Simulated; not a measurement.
CH$_{9}$BOSi$_{2}$: several calculations on one system

**1. Relaxation**

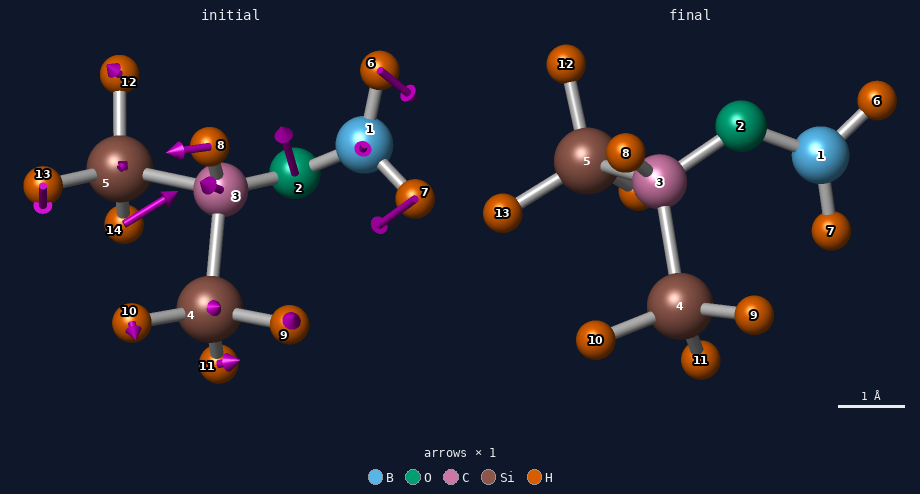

The structure of CH₉BOSi₂ before (left) and after (right) a relaxation, at one scale. The purple arrows give the displacements, at their true length.

A ball-and-stick model, seen at a tilt.

The run was meant to prepare an end point of a later path (torsion) calculation, from a guessed geometry; whether the relaxed structure still is that end point isn't judged here.

These are results of RKS BLYP-D4/6-31G, not measurements. (no spin polarisation; force threshold 0.015 eV/Å; at most 40 steps)

### Describe what moved and what it gained.

The energy falls by 152.2 kJ/mol in 22 accepted moves (25 points after the start). Largest force component: 4.1 eV/Å at the start, 0.0065 eV/Å at the end. The line search rejected the trial steps at points 15, 19, 21 of the run, counted from 0. The atom that moves furthest after the best rigid fit is H7 (1.38 Å). By element the largest moves are H 1.38 Å, O 1.28 Å, C 0.55 Å, B 0.35 Å, Si 0.31 Å. Some distances before and after: O2–C3 1.386 → 1.506 Å, Si4–H10 1.401 → 1.512 Å, Si5–H13 1.433 → 1.512 Å, C3–Si5 1.895 → 1.952 Å. Bond angles that change, for instance: B1–O2–C3 109.2° → 125.4°, O2–C3–H8 117.5° → 104.2°, O2–B1–H6 125.1° → 115.7°. Among other motions, groups turn about O2–C3 by about 120°, B1–O2 by about 90°.

**2. Relaxation**

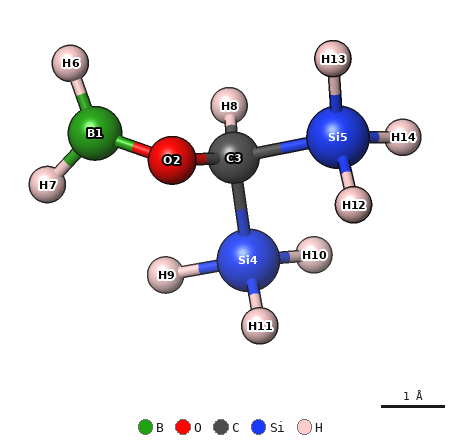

CH9BOSi2, before the relaxation. A ball-and-stick model, seen from a free direction.

The run was meant to prepare an end point of a later path (torsion) calculation, from a guessed geometry; whether the relaxed structure still is that end point isn't judged here.

These are results of RKS BLYP-D4/6-31G, not measurements.

Input file:
```yaml
crystal:
  periodic: [false, false, false]
  atoms:
    - { symbol: B, position_ang: [-2.16, 0.5294, 0.7029] }
    - { symbol: O, position_ang: [-1.2814, -0.4535, 0.1803] }
    - { symbol: C, position_ang: [0.0241, 0.0023, 0.2788] }
    - { symbol: Si, position_ang: [0.6568, 0.917, -1.2719] }
    - { symbol: Si, position_ang: [1.163, -1.5007, 0.4697] }
    - { symbol: H, position_ang: [-2.5273, 0.5857, 1.8272] }
    - { symbol: H, position_ang: [-2.6234, 1.3913, -0.0376] }
    - { symbol: H, position_ang: [0.2875, 0.6606, 1.1796] }
    - { symbol: H, position_ang: [-0.2385, 2.1284, -1.395] }
    - { symbol: H, position_ang: [1.9983, 1.2985, -1.1353] }
    - { symbol: H, position_ang: [0.3935, 0.0257, -2.411] }
    - { symbol: H, position_ang: [0.96975, -2.39465, -0.70329] }
    - { symbol: H, position_ang: [0.78333, -2.2084, 1.65645] }
    - { symbol: H, position_ang: [2.52275, -1.04571, 0.52432] }
basis:
  gaussian: { orbitals: "6-31G" }
hamiltonian:
  xc: blyp
  dispersion: d4
relax:
  f_tol: 0.015
  max_steps: 40
```

Run as
```bash
dft run input.yaml --threads 1 --pin off --max-ram 2048MiB --backend cpu --events-out ev --progress --plain --runs-dir out
```

Q: Where does the relaxation end?

A: The largest move after the best rigid fit is that of H7, 1.38 Å. By element the largest moves are H 1.38 Å, O 1.26 Å, C 0.54 Å, B 0.36 Å, Si 0.31 Å. Some distances before and after: O2–C3 1.386 → 1.506 Å, Si4–H10 1.401 → 1.512 Å, Si5–H13 1.433 → 1.508 Å, C3–Si5 1.895 → 1.952 Å. Bond angles that change, for instance: B1–O2–C3 109.2° → 125.4°, O2–C3–H8 117.5° → 104.2°, O2–B1–H6 125.1° → 115.7°. Among other motions, groups turn about O2–C3 by about 120°, B1–O2 by about 90°. The energy falls by 1.580 eV in 24 accepted moves (29 points after the start). Largest force component: 4.1 eV/Å at the start, 0.0039 eV/Å at the end. The line search rejected the trial steps at points 4, 14, 19, 27, 28 of the run, counted from 0. Cost: 120 s on 1 thread of Arm Neoverse V2 (shared host), peak memory 0.17 GiB.

The structure at the end:

```xyz
14

B    -2.1510    0.2629    0.4681
O    -0.9634    0.2746    1.1634
C     0.4090    0.2745    0.5442
Si    0.5600    1.1955   -1.1784
Si    1.0110   -1.5823    0.5208
H    -3.1432    0.2290    1.1371
H    -2.1732    0.2918   -0.7350
H     1.0311    0.8322    1.2646
H    -0.2352    2.4776   -1.1517
H     2.0280    1.5152   -1.3518
H     0.1103    0.3419   -2.3360
H     0.0578   -2.3803   -0.3332
H     1.0256   -2.1391    1.9220
H     2.4018   -1.6576   -0.0691
```

After the run, drawn alike:

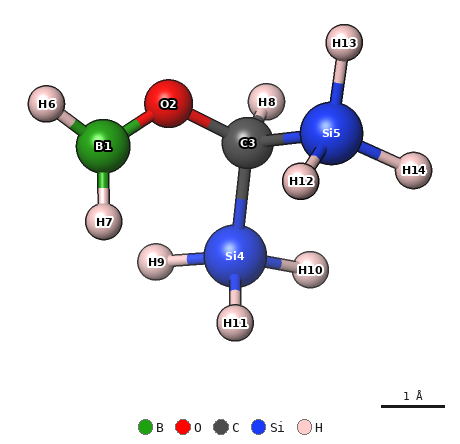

**3. Path**

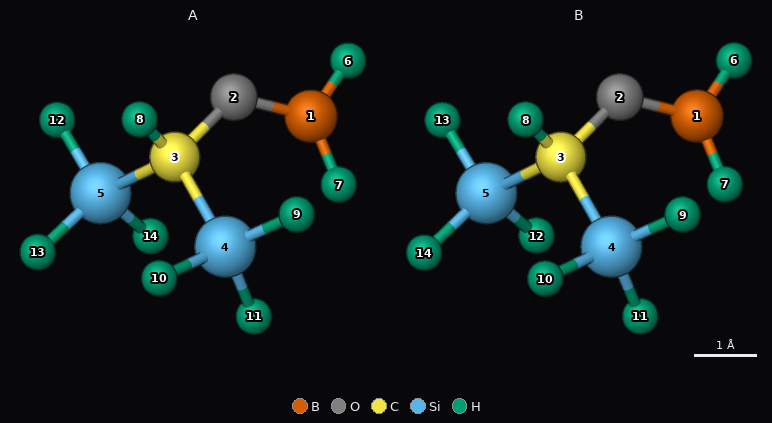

The two relaxed end points of a path for CH₉BOSi₂. Style: ball-and-stick. Shown from a free direction.

Level of theory: RKS BLYP-D4/6-31G.

Run with 7 movable images; climbing image; force threshold 0.03 eV/Å; iteration limit 33.

Start:
```xyz
14

B    -2.1449    0.2646    0.4973
O    -0.9502    0.2938    1.1800
C     0.4162    0.2873    0.5473
Si    0.5462    1.1825   -1.1911
Si    1.0219   -1.5683    0.5469
H    -3.1302    0.2375    1.1768
H    -2.1794    0.2725   -0.7058
H     1.0437    0.8581    1.2524
H    -0.2582    2.4592   -1.1770
H     2.0102    1.5100   -1.3833
H     0.0921    0.3074   -2.3310
H     1.0414   -2.1059    1.9553
H     2.4106   -1.6489   -0.0460
H     0.0675   -2.3789   -0.2931
```

End:
```xyz
14

B    -2.0636    0.3355    0.7426
O    -0.7929    0.3785    1.2692
C     0.4833    0.3100    0.4731
Si    0.4060    1.0993   -1.3183
Si    1.0644   -1.5532    0.5085
H    -2.9565    0.3674    1.5394
H    -2.2480    0.2762   -0.4454
H     1.2006    0.9088    1.0595
H    -0.3698    2.3930   -1.2814
H     1.8392    1.3809   -1.7108
H    -0.2016    0.1705   -2.3377
H    -0.0008   -2.3958   -0.1473
H     1.2646   -2.0056    1.9329
H     2.3621   -1.6947   -0.2555
```

Q: Predict the minimum-energy path and its barrier.

A: The two ends have the same energy, and the highest point, image 4, lies 7.3 kJ/mol above the start. The motion is a rotation about the C3–Si5 bond by about 120°. No bond forms or breaks between the ends. Among the angles between lasting bonds that change up to the highest image: C3–Si5–H14 108.3° → 110.5°. The band is converged. At the top, the vibrational analysis gives one imaginary mode (122i cm⁻¹), as a transition state must have.

Energies of the converged images:

```
image  path (Å)  E (kJ/mol)
    0      0.00         0.0
    1      0.67         0.9
    2      1.35         3.3
    3      2.02         6.0
    4      2.70         7.3
    5      3.27         6.3
    6      3.85         3.8
    7      4.43         1.1
    8      5.00         0.0
```

The geometry at the top of the path:

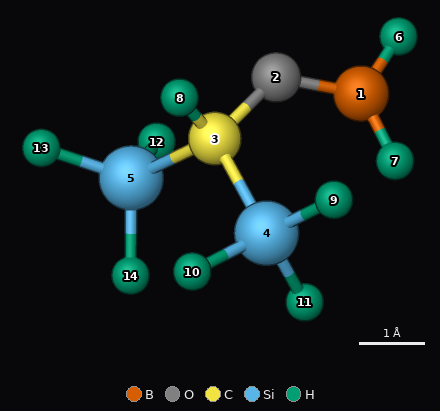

Cost: 10 min on 1 thread of Arm Neoverse V2, with other jobs on the host, peak memory 0.13 GiB.
